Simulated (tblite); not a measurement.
# Geometry relaxation of H₂S

System: H₂S (hydrogen sulfide).
Method: GFN2-xTB geometry optimisation, gas phase (tblite 0.8.0).

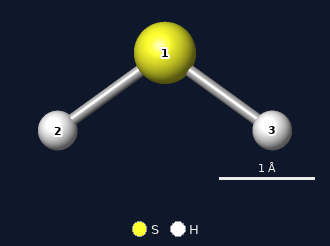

*The input geometry (ball-and-stick view, seen at an oblique angle; atoms are numbered from 1 in the order of the input).*

### The input
```
{"job": {"kind": "relax", "xc": "GFN2-xTB", "basis": "xTB"}, "charge": 0, "multiplicity": 1}
S      0.010300     0.542900    -0.005300
H     -1.144000    -0.268000    -0.023000
H      1.156600    -0.280000     0.003200
```

The first line tells a small driver script what to run in tblite; the rest is the geometry in Å.

Launch command:
```bash
OMP_NUM_THREADS=1 python <driver script> task.json out
```

### Output
```
step      E/eV     max force
  0    -115.51192    1.630
  1    -115.58264    1.365
  2    -115.71437    2.042
  3    -115.76233    1.028
  4    -115.80560    0.271
  5    -115.81843    0.140
  6    -115.81919    0.047
  7    -115.81925    0.001
```

### Trajectory as extended XYZ (Å, eV, eV/Å), 8 frames, from step=0 to step=7
```
3
Properties=species:S:1:pos:R:3:forces:R:3 step=0 energy=-115.51192
S     0.0103    0.5429   -0.0053    0.0020  -0.3750  -0.0020
H    -1.1440   -0.2680   -0.0230    1.6160   0.1780   0.0190
H     1.1566   -0.2800    0.0032   -1.6180   0.1970  -0.0170
3
Properties=species:S:1:pos:R:3:forces:R:3 step=1 energy=-115.58264
S     0.0103    0.5375   -0.0053    0.0020  -0.0340   0.0000
H    -1.1209   -0.2655   -0.0227    1.3630   0.0090   0.0160
H     1.1335   -0.2771    0.0029   -1.3650   0.0250  -0.0150
3
Properties=species:S:1:pos:R:3:forces:R:3 step=2 energy=-115.71437
S     0.0105    0.5316   -0.0053    0.0010   2.0420   0.0110
H    -1.0021   -0.2632   -0.0214   -0.3680  -1.0150  -0.0100
H     1.0146   -0.2735    0.0016    0.3670  -1.0260  -0.0020
3
Properties=species:S:1:pos:R:3:forces:R:3 step=3 energy=-115.76233
S     0.0105    0.5516   -0.0052    0.0030   1.0280   0.0060
H    -1.0146   -0.2731   -0.0216    0.1570  -0.5140  -0.0010
H     1.0271   -0.2836    0.0017   -0.1600  -0.5140  -0.0050
3
Properties=species:S:1:pos:R:3:forces:R:3 step=4 energy=-115.80560
S     0.0106    0.5865   -0.0050    0.0020   0.2270   0.0010
H    -0.9896   -0.2907   -0.0214    0.2450  -0.1150   0.0020
H     1.0020   -0.3009    0.0013   -0.2470  -0.1120  -0.0030
3
Properties=species:S:1:pos:R:3:forces:R:3 step=5 energy=-115.81843
S     0.0107    0.6113   -0.0049    0.0010  -0.1400  -0.0010
H    -0.9582   -0.3032   -0.0211    0.1070   0.0690   0.0020
H     0.9705   -0.3132    0.0009   -0.1080   0.0710  -0.0010
3
Properties=species:S:1:pos:R:3:forces:R:3 step=6 energy=-115.81919
S     0.0108    0.6113   -0.0049    0.0000  -0.0470   0.0000
H    -0.9526   -0.3033   -0.0210    0.0280   0.0230   0.0000
H     0.9649   -0.3132    0.0008   -0.0280   0.0240   0.0000
3
Properties=species:S:1:pos:R:3:forces:R:3 step=7 energy=-115.81925
S     0.0108    0.6107   -0.0049    0.0000   0.0010   0.0000
H    -0.9512   -0.3029   -0.0210   -0.0010   0.0000   0.0000
H     0.9634   -0.3128    0.0008    0.0000   0.0000   0.0000
```

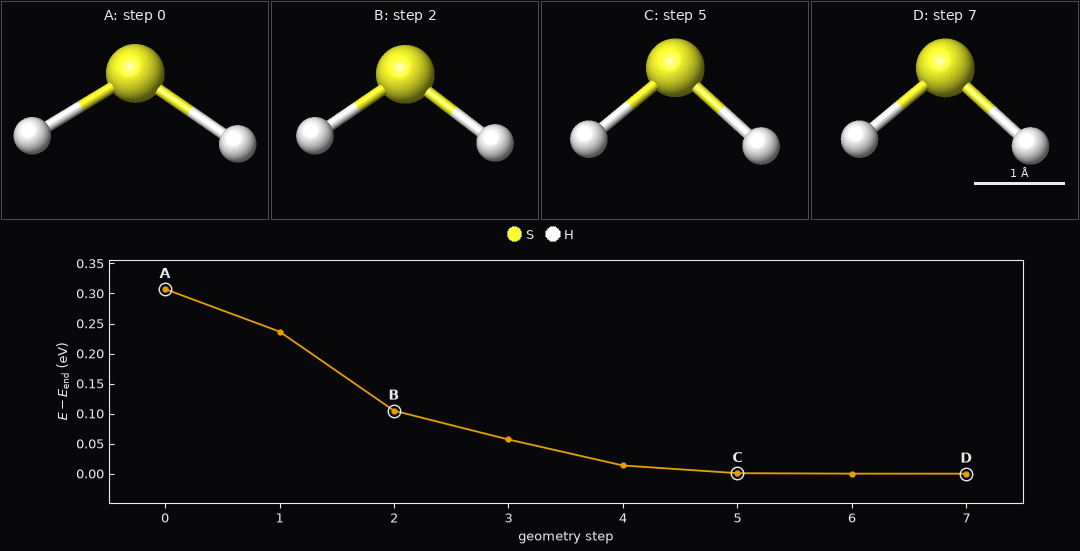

*Frames of the relaxation (ball-and-stick view, seen at a tilt) above the curves, on which the letters mark them (steps are counted from 0).*

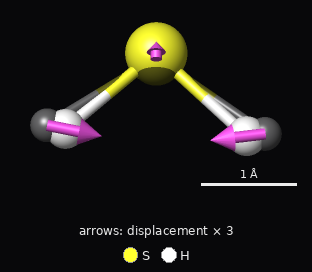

*Start (faint) and end (solid) with the displacements as pink arrows, magnified 3 times (ball-and-stick view, seen at a tilt). The two geometries are laid on each other by the best rigid fit.*

The largest moves after the best rigid fit, 0.20 Å, are those of H2 and H3. Largest moves by element: H 0.20 Å, S 0.07 Å. Distances before and after: S1–H2 1.411 → 1.327 Å. Among the angles that change: H2–S1–H3 109.2° → 92.4°. The energy falls by 0.307 eV in 7 geometry steps. The largest force component goes from 1.6 to 0.001 eV/Å. (Atoms are counted from 1 in the order of the input.)

### Summary

| quantity | value |
| --- | --- |
| outcome | converged |
| total energy | −115.8192 eV |
| hardware | 1 CPU thread, shared host |
| peak memory | 0.19 GiB |

Timing: the GFN2-xTB geometry optimisation behind this (3 atoms in its input) needed 0.02 s of wall time on one thread of Arm Neoverse V1. The machine was shared with other jobs.
